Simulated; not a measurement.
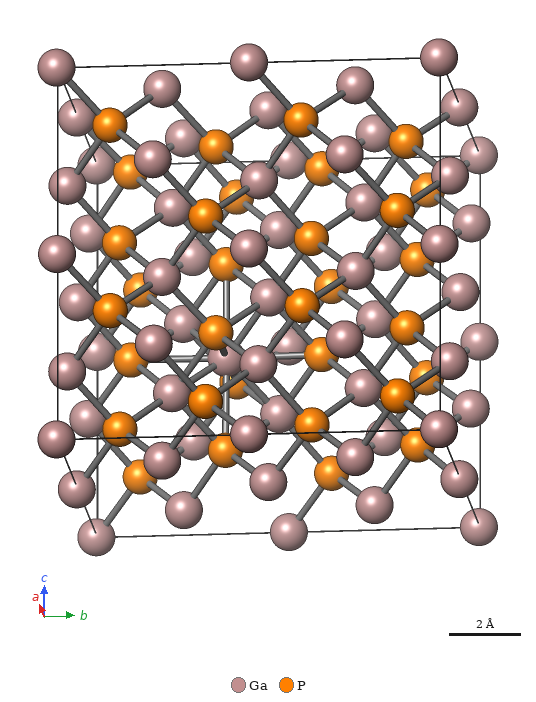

**Figure 1.** The starting structure (ball-and-stick view of the cell of the calculation, seen at an oblique angle).

Geometry relaxation, with input and output: Ga₃₃P₃₂ (charge +3) (part 1 of 3)

Ga₃₃P₃₂ (defect cell, 65 atoms in the cell, total charge +3), computed with DFT, PBEsol, PAW, plane waves.

What the program printed
```
Pseudopotentials: kind: paw
Functional definition: PBEsol
  exchange = pbesol_x
  correlation = pbesol_c
Crystal: 65 atoms, lattice volume = 1286.840 Å³
Basis set: ecut = 420 eV, 25269 PW (Γ), exchange–correlation on 150×150×150 points (8 copies of the dense FFT grid, shifted against one another)
Bands: 360, of which v1, the nominal top of the filled ones, is band 293 counted from 1 (292 counted from 0)
Symmetry: 1 space group operations
k-points: 1
Non-local potential: Ga, projectors of the file, l = 0: 2, l = 1: 2, l = 2: 3, l = 3: 1
Non-local potential: P, projectors of the file, l = 0: 2, l = 1: 2, l = 2: 2
PAW form: soft (Blöchl's): semilocal exchange-correlation on the pseudo side does not see the compensation charge
PAW frozen core: Ga, regenerated for the run's functional, and the local potential with it (the file was generated under x = pbe(κ = 0.804, μ = 0.2195149727645171), c = pbe(β = 0.06672455060314922))
PAW frozen core: P, regenerated for the run's functional, and the local potential with it (the file was generated under x = pbe(κ = 0.804, μ = 0.2195149727645171), c = pbe(β = 0.06672455060314922))
PAW one-centre angular grid: Ga, 590 points (default); XC on 64 Gauss nodes
PAW one-centre angular grid: P, 110 points (default); XC on 64 Gauss nodes
Initial density: superposition of atomic densities (chi_scale 0.1, normalization cell)
Starting moments: Σ|m| = 2.002 μB on 11 of 65 sites
Initial wavefunctions: pseudopotential atomic-orbital guess
Functional: x = pbesol(κ = 0.804, μ = 0.12345679012345678), c = pbesol(β = 0.046)
SCF iter   1: F=—  HF=-147258.435716 eV  |F-HF|=—  |Δ(HF+E_count)|=         —  Δρ=2.51e-2 (↑2.36e-2 ↓2.51e-2)  dr2=2.56e1  dr2_m=3.61e-1  M=0.000 μB ∫|m|=0.242 μB  β_m=0.30  ethr=3.10e-3  ⟨swp⟩=8.0  Hψ=2934  notcnv=0
preconditioner: auto → Resta (q_TF=auto, 2.393 Å⁻¹)  ε∞=4.2  [insulator: Δε(μ)=0.275 eV  Ē_g=13.940 eV  σ=0.010 eV  W_gap=1.00  n_scr=304 (ndim 8)  ℏωp=25.1 eV  f_vac=0.000  D(μ)=0.00/eV (n_scr^D=0)  ε∞_Penn≈4.2]
spin=Collinear: Resta preconditioning applied to the charge; magnetization (m = ρ↑ − ρ↓) channel mixes plain (no charge-response kernel on spin).
SCF iter   2: F=—  HF=-147254.359501 eV  |F-HF|=—  |Δ(HF+E_count)|=    4.08e0  Δρ=1.80e-2 (↑1.69e-2 ↓1.80e-2)  dr2=1.25e1  dr2_m=1.80e-1  M=0.029 μB ∫|m|=0.187 μB  β_m=0.30  ethr=3.10e-3  ⟨swp⟩=2.0  Hψ=830  notcnv=0  defer=72
SCF iter   3: F=—  HF=-147251.354757 eV  |F-HF|=—  |Δ(HF+E_count)|=    3.00e0  Δρ=5.66e-3 (↑5.31e-3 ↓5.66e-3)  dr2=3.51e0  dr2_m=8.88e-2  M=0.322 μB ∫|m|=0.355 μB  β_m=0.30  ethr=2.13e-3  ⟨swp⟩=2.0  Hψ=869  notcnv=0  defer=120
SCF iter   4: F=—  HF=-147251.041195 eV  |F-HF|=—  |Δ(HF+E_count)|=   3.14e-1  Δρ=3.93e-3 (↑3.89e-3 ↓3.93e-3)  dr2=9.71e-1  dr2_m=4.49e-2  M=0.071 μB ∫|m|=0.124 μB  β_m=0.30  ethr=5.99e-4  ⟨swp⟩=3.0  Hψ=858  notcnv=0  defer=120
SCF iter   5: F=—  HF=-147251.078167 eV  |F-HF|=—  |Δ(HF+E_count)|=   3.70e-2  Δρ=2.67e-3 (↑2.67e-3 ↓2.28e-3)  dr2=1.20e0  dr2_m=2.27e-2  M=0.002 μB ∫|m|=0.084 μB  β_m=0.30  ethr=1.66e-4  ⟨swp⟩=3.0  Hψ=752  notcnv=0  defer=120
SCF iter   6: F=—  HF=-147250.994044 eV  |F-HF|=—  |Δ(HF+E_count)|=   8.41e-2  Δρ=1.60e-3 (↑1.60e-3 ↓1.60e-3)  dr2=3.26e-1  dr2_m=1.12e-2  M=0.067 μB ∫|m|=0.095 μB  β_m=0.30  ethr=1.66e-4  ⟨swp⟩=4.0  Hψ=980  notcnv=0  defer=120
SCF iter   7: F=—  HF=-147250.979543 eV  |F-HF|=—  |Δ(HF+E_count)|=   1.45e-2  Δρ=1.00e-3 (↑1.00e-3 ↓8.54e-4)  dr2=3.45e-2  dr2_m=6.42e-3  M=0.310 μB ∫|m|=0.322 μB  β_m=0.30  ethr=5.56e-5  ⟨swp⟩=2.0  Hψ=911  notcnv=0  defer=120
SCF iter   8: F=—  HF=-147250.988221 eV  |F-HF|=—  |Δ(HF+E_count)|=   8.68e-3  Δρ=8.61e-4 (↑7.41e-4 ↓8.61e-4)  dr2=9.08e-2  dr2_m=3.01e-3  M=0.219 μB ∫|m|=0.232 μB  β_m=0.30  ethr=5.88e-6  ⟨swp⟩=4.0  Hψ=1217  notcnv=0  defer=120
Mixer restart at iter 8: flushing history
spin-set hold released at iteration 8 (site moments contracting): the magnetisation degrees of freedom join the quasi-Newton model from the next iteration; the mixer history was flushed
SCF iter   9: F=—  HF=-147250.992445 eV  |F-HF|=—  |Δ(HF+E_count)|=   4.22e-3  Δρ=1.20e-3 (↑1.20e-3 ↓7.70e-4)  dr2=2.03e-1  dr2_m=2.52e-3  M=0.441 μB ∫|m|=0.455 μB  β_m=0.20  ethr=5.88e-6  ⟨swp⟩=3.0  Hψ=1212  notcnv=0  defer=120
SCF iter  10: F=—  HF=-147250.986584 eV  |F-HF|=—  |Δ(HF+E_count)|=   5.86e-3  Δρ=4.76e-4 (↑4.47e-4 ↓4.76e-4)  dr2=1.26e-3  dr2_m=2.24e-3  M=0.396 μB ∫|m|=0.411 μB  β_m=0.23  ethr=5.88e-6  ⟨swp⟩=4.0  Hψ=1208  notcnv=0  defer=120
SCF iter  11: F=—  HF=-147250.986171 eV  |F-HF|=—  |Δ(HF+E_count)|=   4.13e-4  Δρ=5.13e-4 (↑5.13e-4 ↓3.73e-4)  dr2=2.73e-3  dr2_m=2.14e-3  M=0.558 μB ∫|m|=0.579 μB  β_m=0.20  ethr=2.16e-7  ⟨swp⟩=2.0  Hψ=1307  notcnv=0  defer=120
SCF iter  12: F=—  HF=-147250.988010 eV  |F-HF|=—  |Δ(HF+E_count)|=   1.84e-3  Δρ=4.63e-4 (↑4.63e-4 ↓3.60e-4)  dr2=1.00e-3  dr2_m=1.92e-3  M=0.730 μB ∫|m|=0.759 μB  β_m=0.14  ethr=2.16e-7  ⟨swp⟩=2.0  Hψ=1195  notcnv=0  defer=120
SCF iter  13: F=—  HF=-147250.989878 eV  |F-HF|=—  |Δ(HF+E_count)|=   1.87e-3  Δρ=3.59e-4 (↑3.59e-4 ↓3.25e-4)  dr2=3.31e-4  dr2_m=1.31e-3  M=0.888 μB ∫|m|=0.924 μB  β_m=0.23  ethr=1.71e-7  ⟨swp⟩=2.5  Hψ=1202  notcnv=0  defer=120
SCF iter  14: F=—  HF=-147250.991380 eV  |F-HF|=—  |Δ(HF+E_count)|=   1.50e-3  Δρ=2.83e-4 (↑1.56e-4 ↓2.83e-4)  dr2=1.13e-3  dr2_m=5.21e-4  M=1.330 μB ∫|m|=1.387 μB  β_m=0.74  ethr=5.65e-8  ⟨swp⟩=4.0  Hψ=1875  notcnv=0  defer=120
SCF iter  15: F=—  HF=-147250.991985 eV  |F-HF|=—  |Δ(HF+E_count)|=   6.05e-4  Δρ=1.94e-4 (↑6.98e-5 ↓1.94e-4)  dr2=1.67e-3  dr2_m=1.45e-4  M=1.358 μB ∫|m|=1.413 μB  β_m=0.87  ethr=5.65e-8  ⟨swp⟩=2.0  Hψ=1248  notcnv=0  defer=120
SCF iter  16: F=—  HF=-147250.992302 eV  |F-HF|=—  |Δ(HF+E_count)|=   3.17e-4  Δρ=7.62e-5 (↑7.31e-5 ↓7.62e-5)  dr2=8.38e-4  dr2_m=2.49e-5  M=1.402 μB ∫|m|=1.456 μB  β_m=0.80  ethr=5.65e-8  ⟨swp⟩=2.0  Hψ=1188  notcnv=0  defer=120
SCF iter  17: F=—  HF=-147250.992241 eV  |F-HF|=—  |Δ(HF+E_count)|=   6.15e-5  Δρ=5.03e-5 (↑2.05e-5 ↓5.03e-5)  dr2=1.51e-4  dr2_m=7.20e-6  M=1.439 μB ∫|m|=1.495 μB  β_m=0.73  ethr=5.65e-8  ⟨swp⟩=2.0  Hψ=1188  notcnv=0  defer=120
SCF iter  18: F=—  HF=-147250.992252 eV  |F-HF|=—  |Δ(HF+E_count)|=   1.11e-5  Δρ=2.83e-5 (↑1.04e-5 ↓2.83e-5)  dr2=4.49e-5  dr2_m=3.09e-6  M=1.419 μB ∫|m|=1.474 μB  β_m=0.86  ethr=2.58e-8  ⟨swp⟩=2.0  Hψ=1123  notcnv=0  defer=120
SCF iter  19: F=—  HF=-147250.992254 eV  |F-HF|=—  |Δ(HF+E_count)|=   2.06e-6  Δρ=2.54e-5 (↑1.18e-5 ↓2.54e-5)  dr2=1.18e-5  dr2_m=3.96e-6  M=1.404 μB ∫|m|=1.460 μB  β_m=0.82  ethr=3.84e-9  ⟨swp⟩=12.0  Hψ=3450  notcnv=0
SCF iter  20: F=—  HF=-147250.992262 eV  |F-HF|=—  |Δ(HF+E_count)|=   8.37e-6  Δρ=5.50e-6 (↑5.50e-6 ↓4.73e-6)  dr2=3.88e-7  dr2_m=2.83e-7  M=1.388 μB ∫|m|=1.442 μB  β_m=0.75  ethr=2.01e-9  ⟨swp⟩=6.0  Hψ=2572  notcnv=0
relax step   1: F+E_penalty+E_count = -147250.99226271 eV  Δ(F+E_penalty+E_count) = +0.000e0 eV  max|allowed force component| = 1.858e0 eV/Å  Δτ_max = 0.0000 Å  (21 SCF iters, dr2 threshold 2.25e-5 eV, accepted)
Initial density: handed on by an earlier stage of this run
Starting moments: Σ|m| = 2.002 μB on 11 of 65 sites; this step starts from the density that it was given
Initial wavefunctions: those handed on with the density
preconditioner: auto → Resta (q_TF=auto, 2.393 Å⁻¹)  ε∞=4.2  [insulator: Δε(μ)=0.160 eV  Ē_g=13.918 eV  σ=0.010 eV  W_gap=1.00  n_scr=304 (ndim 8)  ℏωp=25.1 eV  f_vac=0.006  D(μ)=0.08/eV (n_scr^D=0)  ε∞_Penn≈4.2]
spin=Collinear: Resta preconditioning applied to the charge; magnetization (m = ρ↑ − ρ↓) channel mixes plain (no charge-response kernel on spin).
WARN: the starting moments were not kept: the SCF closed with an absolute magnetisation of 1.2e-2 μB, where they sum to 2.002 μB in size (11 sites). That is at most 0.1 of that sum. Measured as dr2_m measures the in/out step, that magnetisation stands 4.1e-6 eV from none, at or under the dr2_threshold of 1.0e-4 eV: it is no larger than a step whose dr2_m would equal this threshold. The system may
relax step   2: F+E_penalty+E_count = -147252.39714469 eV  Δ(F+E_penalty+E_count) = -1.405e0 eV  max|allowed force component| = 8.037e-1 eV/Å  Δτ_max = 0.1309 Å  (10 SCF iters, dr2 threshold 1.00e-4 eV, accepted)
preconditioner: auto → Resta (q_TF=auto, 2.393 Å⁻¹)  ε∞=4.2  [insulator: Δε(μ)=0.238 eV  Ē_g=13.908 eV  σ=0.010 eV  W_gap=1.00  n_scr=304 (ndim 8)  ℏωp=25.1 eV  f_vac=0.006  D(μ)=0.00/eV (n_scr^D=0)  ε∞_Penn≈4.2]
spin=Collinear: Resta preconditioning applied to the charge; magnetization (m = ρ↑ − ρ↓) channel mixes plain (no charge-response kernel on spin).
the starting moments were not kept: the SCF closed with an absolute magnetisation of 3.1e-4 μB, where they sum to 2.002 μB in size (11 sites). That is at most 0.1 of that sum. Measured as dr2_m measures the in/out step, that magnetisation stands 1.1e-9 eV from none, at or under the dr2_threshold of 4.0e-5 eV: it is no larger than a step whose dr2_m would equal this threshold.
relax step   3: F+E_penalty+E_count = -147252.63731521 eV  Δ(F+E_penalty+E_count) = -2.402e-1 eV  max|allowed force component| = 3.557e-1 eV/Å  Δτ_max = 0.2000 Å  (6 SCF iters, dr2 threshold 4.04e-5 eV, accepted)
preconditioner: auto → Resta (q_TF=auto, 2.393 Å⁻¹)  ε∞=4.2  [insulator: Δε(μ)=0.271 eV  Ē_g=13.916 eV  σ=0.010 eV  W_gap=1.00  n_scr=304 (ndim 8)  ℏωp=25.1 eV  f_vac=0.006  D(μ)=0.00/eV (n_scr^D=0)  ε∞_Penn≈4.2]
spin=Collinear: Resta preconditioning applied to the charge; magnetization (m = ρ↑ − ρ↓) channel mixes plain (no charge-response kernel on spin).
the starting moments were not kept: the SCF closed with an absolute magnetisation of 5.6e-4 μB, where they sum to 2.002 μB in size (11 sites). That is at most 0.1 of that sum. Measured as dr2_m measures the in/out step, that magnetisation stands 4.2e-9 eV from none, at or under the dr2_threshold of 2.4e-5 eV: it is no larger than a step whose dr2_m would equal this threshold.
relax step   4: F+E_penalty+E_count = -147252.63237829 eV  Δ(F+E_penalty+E_count) = +4.937e-3 eV  max|allowed force component| = 3.182e-1 eV/Å  Δτ_max = 0.2000 Å  (6 SCF iters, dr2 threshold 2.37e-5 eV, rejected (line search))
preconditioner: auto → Resta (q_TF=auto, 2.393 Å⁻¹)  ε∞=4.2  [insulator: Δε(μ)=0.211 eV  Ē_g=13.910 eV  σ=0.010 eV  W_gap=1.00  n_scr=304 (ndim 8)  ℏωp=25.1 eV  f_vac=0.006  D(μ)=0.01/eV (n_scr^D=0)  ε∞_Penn≈4.2]
spin=Collinear: Resta preconditioning applied to the charge; magnetization (m = ρ↑ − ρ↓) channel mixes plain (no charge-response kernel on spin).
the starting moments were not kept: the SCF closed with an absolute magnetisation of 9.8e-6 μB, where they sum to 2.002 μB in size (11 sites). That is at most 0.1 of that sum. Measured as dr2_m measures the in/out step, that magnetisation stands 1.4e-12 eV from none, at or under the dr2_threshold of 1.0e-7 eV: it is no larger than a step whose dr2_m would equal this threshold.
relax step   5: F+E_penalty+E_count = -147252.70117188 eV  Δ(F+E_penalty+E_count) = -6.386e-2 eV  max|allowed force component| = 6.834e-2 eV/Å  Δτ_max = 0.0747 Å  (9 SCF iters, accepted)
preconditioner: auto → Resta (q_TF=auto, 2.393 Å⁻¹)  ε∞=4.2  [insulator: Δε(μ)=0.255 eV  Ē_g=13.914 eV  σ=0.010 eV  W_gap=1.00  n_scr=304 (ndim 8)  ℏωp=25.1 eV  f_vac=0.006  D(μ)=0.00/eV (n_scr^D=0)  ε∞_Penn≈4.2]
spin=Collinear: Resta preconditioning applied to the charge; magnetization (m = ρ↑ − ρ↓) channel mixes plain (no charge-response kernel on spin).
SCF iter   8: F=-147252.699830 eV  HF=-147252.699830 eV  |F-HF|=1.05e-8  |Δ(HF+E_count)|=   6.14e-8  Δρ=6.57e-7 (↑6.57e-7 ↓6.54e-7)  dr2=3.61e-8  dr2_m=1.42e-10  M=-0.000 μB ∫|m|=0.000 μB  ethr=1.71e-11  ⟨swp⟩=13.0  Hψ=3858  notcnv=0
the starting moments were not kept: the SCF closed with an absolute magnetisation of 4.2e-5 μB, where they sum to 2.002 μB in size (11 sites). That is at most 0.1 of that sum. Measured as dr2_m measures the in/out step, that magnetisation stands 2.0e-11 eV from none, at or under the dr2_threshold of 1.0e-7 eV: it is no larger than a step whose dr2_m would equal this threshold.
SCF 6 converged in 8 iterations: F = -147252.699830 eV  dr2 = 3.61e-8
  greatest PAW one-centre occupation: 0.995 electrons in one spin orbital (limit 2), on the Ga atom at site 32 (counted from 0), in its partial waves of l = 2
relax step   6: F+E_penalty+E_count = -147252.69983024 eV  Δ(F+E_penalty+E_count) = +1.342e-3 eV  max|allowed force component| = 6.365e-2 eV/Å  Δτ_max = 0.1000 Å  (8 SCF iters, rejected (line search))
```

Run time: a run of the PBEsol relaxation behind this (65 atoms in its input) took 15 s of wall time on one NVIDIA H100 GPU, with 4 threads of AMD EPYC 7R13. The command was `dft run in.yaml --threads 4 --pin off --max-ram 42750MiB --runs-dir r --events-out ev --progress --plain --backend cuda --devices 0, --max-vram 37GiB`. The host was shared, and the program was a development build.
